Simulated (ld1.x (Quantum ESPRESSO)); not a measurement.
## Si: pseudopotential generation

Silicon (Si, Z = 14), core [He], reference valence 2s2 2p6 3s2 3p2, valence charge 12. Level asked for: PAW potential, LDA (PZ), scalar-relativistic, made with ld1.x (Quantum ESPRESSO) 7.5.

## The input
```
 &input
   title='Si', zed=14., rel=1, dft='PZ', iswitch=3,
   config='[Ne] 3s2 3p2 3d-2',
   nld=3, rlderiv=1.05, eminld=-12.0, emaxld=5.0, deld=0.04
 /
 &inputp
   pseudotype=3, lpaw=.true., tm=.true., lloc=-1, rcloc=0.65,
   nlcc=.true., new_core_ps=.true., rcore=0.60,
   which_augfun='BESSEL', rmatch_augfun=0.65,
   file_pseudopw='Si.UPF', file_wfcaegen='ae.wfc', file_wfcncgen='nc.wfc', file_beta='beta', file_chi='chi', file_wfcusgen='us.wfc'
 /
6
2S  1  0   2.00   0.00  0.85  0.95  0.0
3S  2  0   2.00   0.00  0.85  0.95  0.0
2P  2  1   6.00   0.00  0.80  0.80  0.0
3P  3  1   2.00   0.00  0.80  0.80  0.0
3D  3  2  -2.00   0.50  0.65  0.85  0.0
3D  3  2  -2.00   3.25  0.65  0.85  0.0
 &test
   configts(1)='2s2 2p6 3s2 3p2'
 /
```

Hardware: 1 CPU thread, shared host.

Command:
```bash
ld1.x < Si.in > Si.out
```

## Output
```
     Program LD1 v.7.5
     --------------------------- All-electron run ----------------------------

     Si
     scalar relativistic calculation

     atomic number is 14.00
     dft =PZ   lsd =0 sic =0 latt =0  beta=0.20 tr2=1.0E-14
     Exchange-correlation= PZ
                           (   1   1   0   0   0   0   0)
     mesh =1141 r(mesh) = 100.57892 a.u. xmin = -7.00 dx = 0.01250
     1 Ry =  13.60569312 eV, c = 137.03599908

     n l     nl                  e(Ry)          e(Ha)          e(eV)
     1 0     1S 1( 2.00)      -130.7150       -65.3575     -1778.4678
     2 0     2S 1( 2.00)       -10.1968        -5.0984      -138.7341
     2 1     2P 1( 6.00)        -7.0265        -3.5133       -95.6005
     3 0     3S 1( 2.00)        -0.8000        -0.4000       -10.8844
     3 1     3P 1( 2.00)        -0.3064        -0.1532        -4.1687

     final scf error:  7.1E-15 reached in  24 iterations

     Etot =    -577.639429 Ry,    -288.819714 Ha,   -7859.184802 eV

     Ekin =     578.502686 Ry,     289.251343 Ha,    7870.930010 eV
     Encl =   -1380.991066 Ry,    -690.495533 Ha,  -18789.340653 eV
     Eh   =     264.037620 Ry,     132.018810 Ha,    3592.414836 eV
     Exc  =     -39.188668 Ry,     -19.594334 Ha,    -533.188995 eV

     normalization and overlap integrals

     s(1S/1S) =  1.000000  <r> =   0.1116  <r2> =    0.0168  r(max) =   0.0732
     s(2S/2S) =  1.000000  <r> =   0.5706  <r2> =    0.3895  r(max) =   0.4543
     s(2P/2P) =  1.000000  <r> =   0.5387  <r2> =    0.3668  r(max) =   0.3861
     s(3S/3S) =  1.000000  <r> =   2.1579  <r2> =    5.4402  r(max) =   1.7744
     s(3P/3P) =  1.000000  <r> =   2.7934  <r2> =    9.4068  r(max) =   2.1403

     ------------------------ End of All-electron run ------------------------

     --------------------- Generating PAW atomic setup --------------------

      Generating local potential from pseudized AE potential:
      Matching radius rcloc =   0.6500

      Local pseudo, rcloc= 0.645 Estimated cut-off energy=    57.13 Ry

      Computing core charge for nlcc:

       r > 0.61 : true rho core
      Core charge pseudized with two Bessel functions
      Integrated core pseudo-charge :   0.01
      Wfc-us  2S rcutus= 0.962  Estimated cut-off energy=    56.95 Ry
      Wfc-us  3S rcutus= 0.962  Estimated cut-off energy=   118.75 Ry
      Wfc-us  3D rcutus= 0.849  Estimated cut-off energy=   144.48 Ry
      Wfc-us  3D rcutus= 0.849  Estimated cut-off energy=   147.60 Ry

 %%%%%%%%%%%%%%%%%%%%%%%%%%%%%%%%%%%%%%%%%%%%%%%%%%%%%%%%%%%%%%%%%%%%%%%%%%%%%%
     Error in routine invmat (3):
     error in DGETRF
 %%%%%%%%%%%%%%%%%%%%%%%%%%%%%%%%%%%%%%%%%%%%%%%%%%%%%%%%%%%%%%%%%%%%%%%%%%%%%%

     stopping ...
```

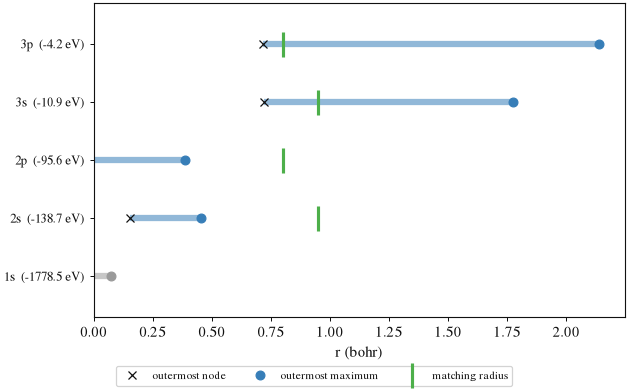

**Figure 1.** Outer shells of the all-electron reference atom: each bar runs from the outermost node (or the nucleus) to the outermost maximum of u(r); the tick is the radius chosen for the pseudo-wave. Shells without a tick have no pseudo-wave of their own. Levels, nodes and maxima are from ld1.x, scalar-relativistic.

- Radii against the shells: 2s: 0.95 bohr, outside the maximum; 2p: 0.80 bohr, outside the maximum; 3s: 0.95 bohr, between node and maximum; 3p: 0.80 bohr, between node and maximum.

## What the run reported

- outcome: ended with an error

## What went wrong

The generator stopped with the message “invmat: error in DGETRF”. In words: the matrix B = ⟨φ|χ⟩ of the projectors is singular.

Run time: the run behind this lasted 0.07 s of wall time on one thread (processor not recorded).
